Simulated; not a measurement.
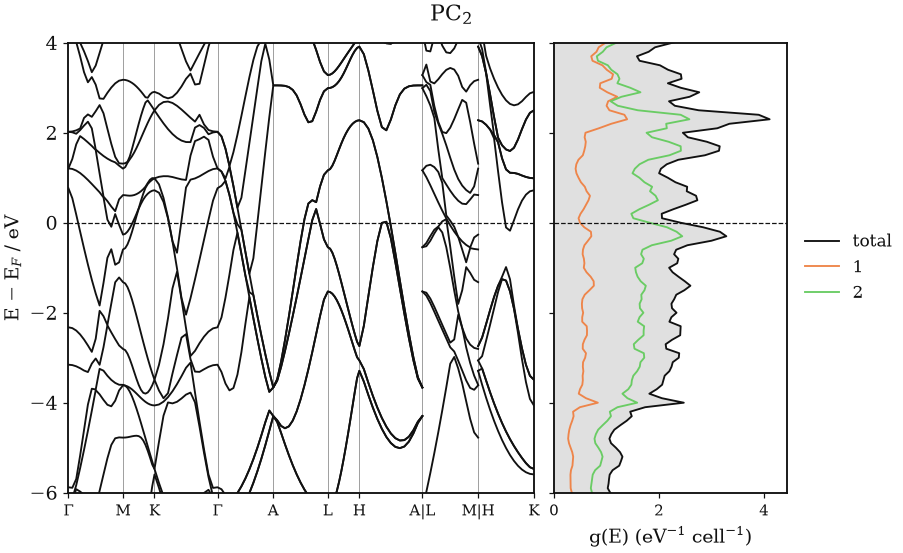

Band structure and density of states. Energies are counted from the Fermi level. The partial curves are projected on Löwdin-orthogonalised atomic shells.

Calculation on PC$_{2}$, space group P6_3/mmc, 6 atoms in the cell.

Method: DFT PBE, scalar-relativistic, plane waves, PAW, no spin polarisation, 12×12×10 k mesh, 420 eV cutoff.

**The numbered curves are projections. Which is which? The candidates: C, P.**

1 is P; 2 is C.

**Metal, semiconductor or insulator?**

A metal: 5 bands cross the Fermi level along this path.

The structure is an invented one, so it need not be a known or stable phase.

The PBE single point behind this (6 atoms in its input) took 59 s of wall time on one thread of Arm Neoverse V2, with a peak memory of 0.42 GiB. The host was shared, and the program was a development build.
